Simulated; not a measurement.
CH7BrGe: several calculations on one system

Part 1: Relaxation

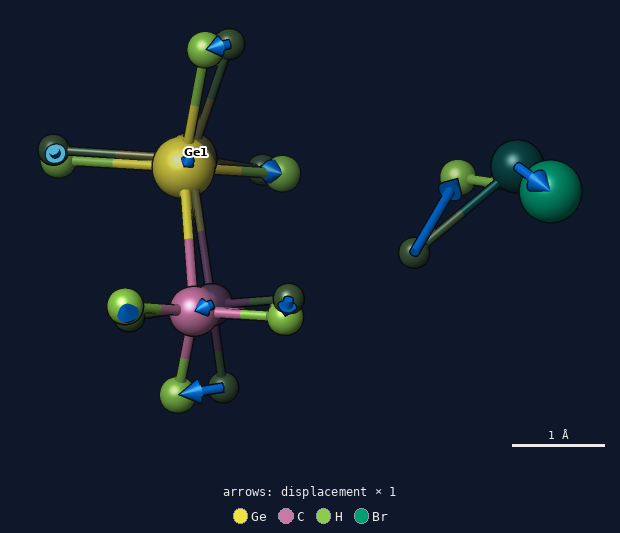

A relaxation of CH7BrGe. The starting structure is drawn faded, the final one solid; blue arrows show the displacements, at their true length. The two geometries are superimposed by the best rigid fit.

A ball-and-stick model, seen at a tilt.

The run was meant to prepare an end point of a later path (reaction) calculation, from a guessed geometry; whether the relaxed structure still is that end point isn't judged here.

The calculation used RKS r2SCAN/def2-SVP.

Input file:
```yaml
crystal:
  periodic: [false, false, false]
  atoms:
    - { symbol: Ge, position_ang: [-0.051806, 0.131076, 0.17047] }
    - { symbol: C, position_ang: [-0.075484, 0.192275, 2.13247] }
    - { symbol: H, position_ang: [-1.022787, -0.193011, 2.536437] }
    - { symbol: H, position_ang: [0.756729, -0.347444, 2.611625] }
    - { symbol: H, position_ang: [0.026876, 1.243414, 2.449792] }
    - { symbol: H, position_ang: [1.392094, 0.080929, -0.339784] }
    - { symbol: H, position_ang: [-0.718152, 1.425004, -0.327491] }
    - { symbol: H, position_ang: [-0.850347, -1.064748, -0.354112] }
    - { symbol: Br, position_ang: [1.382692, -3.059321, 1.05431] }
    - { symbol: H, position_ang: [0.679586, -1.969173, 1.802885] }
basis:
  gaussian: { orbitals: def2-SVP }
hamiltonian:
  xc: r2scan
relax:
  f_tol: 0.03
  max_steps: 50
```

Command:
```bash
dft run input.yaml --threads 4 --pin off --max-ram 5120MiB --backend cpu --events-out ev --progress --plain --runs-dir out
```

What did the optimiser do to the structure, and how much energy did it gain?

Answer. After 20 accepted moves (23 points after the start) the energy has fallen by 4.63 kcal/mol. The largest force component goes from 1.2 to 0.0098 eV/Å. The line search rejected the trial steps at points 7, 10, 18 of the run, counted from 0. The forces were under the threshold at step 14 (counted from 0), but the run went on from there. The atom that moves furthest after the best rigid fit is H10 (1.33 Å). By element the largest moves are H 1.33 Å, Br 0.57 Å, C 0.23 Å, Ge 0.15 Å. Near-neighbour distances that change, for instance: Br9–H10 1.498 → 1.428 Å, Ge1–H8 1.531 → 1.546 Å, Ge1–C2 1.963 → 1.949 Å, Ge1–H6 1.532 → 1.536 Å. Bond angles that change, for instance: C2–Ge1–H7 107.0° → 111.2°, Ge1–C2–H4 114.2° → 110.2°, H6–Ge1–H8 110.6° → 107.6°. Among other motions, groups turn about Ge1–C2 by about 30°. The run took 44 s on 4 threads of Arm Neoverse V2, with other jobs on the host, peak memory 0.19 GiB.

Part 2: Relaxation

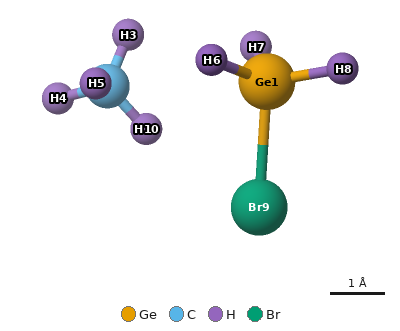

CH$_{7}$BrGe, before the relaxation. A ball-and-stick model, seen at a tilt.

The run was meant to prepare an end point of a later path (reaction) calculation, from a guessed geometry; whether the relaxed structure still is that end point isn't judged here.

Method: RKS r2SCAN/def2-SVP.

The input:
```yaml
crystal:
  periodic: [false, false, false]
  atoms:
    - { symbol: Ge, position_ang: [-0.076722, -0.57077, -0.392919] }
    - { symbol: C, position_ang: [0.289929, 0.048002, 2.700464] }
    - { symbol: H, position_ang: [-0.596833, 0.618668, 2.405035] }
    - { symbol: H, position_ang: [0.334597, -0.01248, 3.796967] }
    - { symbol: H, position_ang: [1.194041, 0.554135, 2.334695] }
    - { symbol: H, position_ang: [0.944435, 0.524327, -0.092323] }
    - { symbol: H, position_ang: [-1.382735, -0.416726, 0.382096] }
    - { symbol: H, position_ang: [-0.328416, -0.676249, -1.900962] }
    - { symbol: Br, position_ang: [0.897007, -2.654045, 0.210552] }
    - { symbol: H, position_ang: [0.244097, -0.975862, 2.292994] }
basis:
  gaussian: { orbitals: def2-SVP }
hamiltonian:
  xc: r2scan
relax:
  f_tol: 0.03
  max_steps: 50
```

Command:
```bash
dft run input.yaml --threads 4 --pin off --max-ram 5120MiB --backend cpu --events-out ev --progress --plain --runs-dir out
```

Q: What does the optimiser find from here?

A: H7 moves most after the best rigid fit: 0.38 Å. By element the largest moves are H 0.38 Å, Ge 0.36 Å, C 0.34 Å, Br 0.28 Å. Among the contacts that change: Ge1–Br9 2.377 → 2.317 Å, C2–H10 1.103 → 1.099 Å. Among the angles between lasting bonds that change: H8–Ge1–Br9 104.9° → 107.0°. The energy falls by 3.67 kcal/mol in 5 accepted moves (6 points after the start). The largest force component goes from 0.62 to 0.028 eV/Å. The line search rejected the trial step at point 2 of the run, counted from 0. The run took 14 s on 4 threads of Arm Neoverse V2 (shared host), peak memory 0.19 GiB.

History of the run:

| step | E − E(0), kcal/mol | largest force component, eV/Å | note |
| --- | --- | --- | --- |
| 0 | 0.00 | 0.6157 |  |
| 1 | -3.16 | 0.0718 |  |
| 2 | -3.03 | 0.3189 | rejected |
| 3 | -3.42 | 0.0477 |  |
| 4 | -3.59 | 0.1127 |  |
| 5 | -3.65 | 0.0138 |  |
| 6 | -3.67 | 0.0278 |  |

The structure at the end:

```xyz
10

Ge   -0.1129   -0.6644   -0.7368
C     0.3401    0.1185    3.0297
H    -0.5659    0.6515    2.7108
H     0.3781    0.0939    4.1269
H     1.2278    0.6405    2.6472
H     0.8843    0.4405   -0.3805
H    -1.4384   -0.4971    0.0099
H    -0.3304   -0.7570   -2.2515
Br    0.8122   -2.6782   -0.0601
H     0.3245   -0.9092    2.6410
```

The end point in the same view:

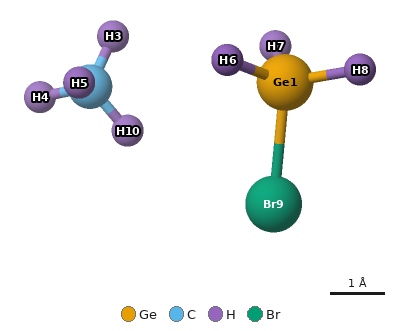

Limits of the set-up: the start holds two separate molecules, 2.4 Å apart at their closest, whose relative position is a soft coordinate and is computed without a dispersion correction.

Part 3: Path

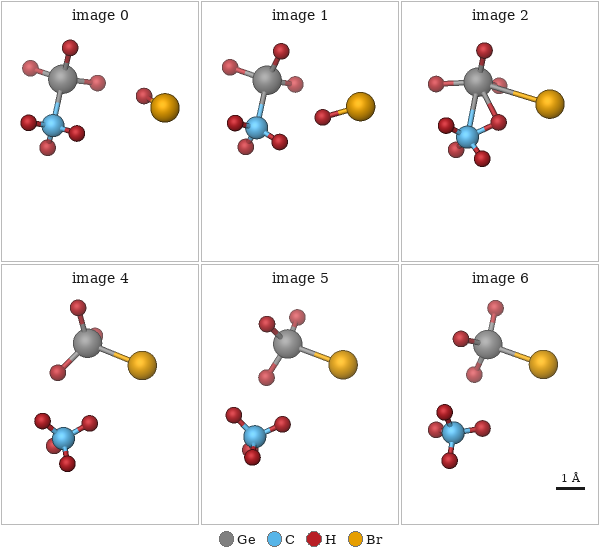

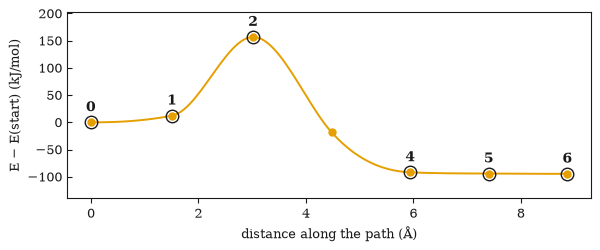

A search for the minimum-energy path of CH7BrGe by the nudged elastic band. Images are numbered from 0 (start) to 6 (end). Style: ball-and-stick. Shown at a tilt.

Level of theory: RKS r2SCAN/def2-SVP. Run with 5 movable images; climbing image; force threshold 0.03 eV/Å; iteration limit 60; starting path through a guess of the saddle point.

Question: Describe the mechanism and the energy profile.

Answer: Breaking: Br–H (1.43 → 3.27 Å), C–Ge (1.95 → 3.87 Å). Forming: C–H (3.52 → 1.10 Å), Br–Ge (4.09 → 2.32 Å). Forward barrier 156.9 kJ/mol, backward barrier 251.5 kJ/mol, with image 2 at the top; the reaction energy is −94.7 kJ/mol. The band converged in 25 iterations, with a climbing image at the top. At the top, the vibrational analysis gives one imaginary mode (572i cm⁻¹), as a transition state must have.

The run took 3.8 min on 4 threads of Arm Neoverse V2 (shared host), peak memory 0.2 GiB.
